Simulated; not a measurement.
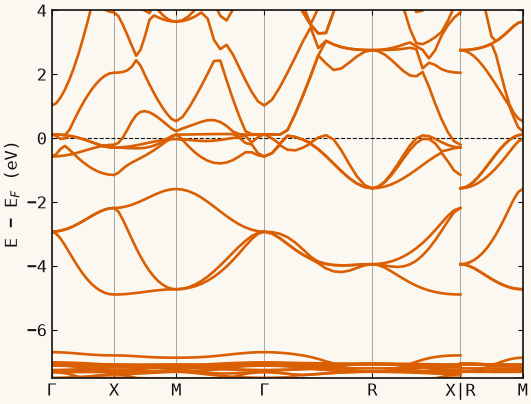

Band structure. Energies are counted from the Fermi level.

### What lattice type does the k path imply?

A simple cubic lattice: the path Γ–X–M–Γ–R–X|R–M runs through the special points of its Brillouin zone.

System: Zn3GeN, space group Pm-3m, 5 atoms in the cell.

```xyz
5
Lattice="4.6803 0.0000 0.0000 0.0000 4.6803 0.0000 0.0000 0.0000 4.6803" Properties=species:S:1:pos:R:3 pbc="T T T"
Zn    0.0000    0.0000    2.3402
Zn    2.3402    0.0000    0.0000
Zn    0.0000    2.3402    0.0000
Ge    0.0000    0.0000    0.0000
N     2.3402    2.3402    2.3402
```

Computed with an electronic-structure code: DFT PBE, scalar-relativistic, plane waves, PAW, no spin polarisation, 8×8×8 k mesh, 420 eV cutoff, Gaussian smearing of 0.1 eV.

### Does this material conduct, going by its bands?

A metal: 3 bands cross the Fermi level along this path.

### Which levels at Γ lie nearest to the Fermi level?

At Γ the nearest levels lie 0.58 eV below and 0.12 eV above the Fermi level.

### On which lines of the path do bands cross the Fermi level?

Bands cross the Fermi level on every line of the path.

The structure is an invented one, so it need not be a known or stable phase. The electron count is odd and the run has no spin polarisation, so a magnetic state may lie lower.

The PBE single point behind this (5 atoms in its input) took 69 s on one thread of Intel Xeon at 2.7 GHz, with a peak memory of 0.5 GiB. Command: `dft run input.yaml --threads 1 --pin off --max-ram 2560MiB --backend cpu --events-out ev --progress --plain --runs-dir out`. The host was shared, so the time is rough. The program was a development build.
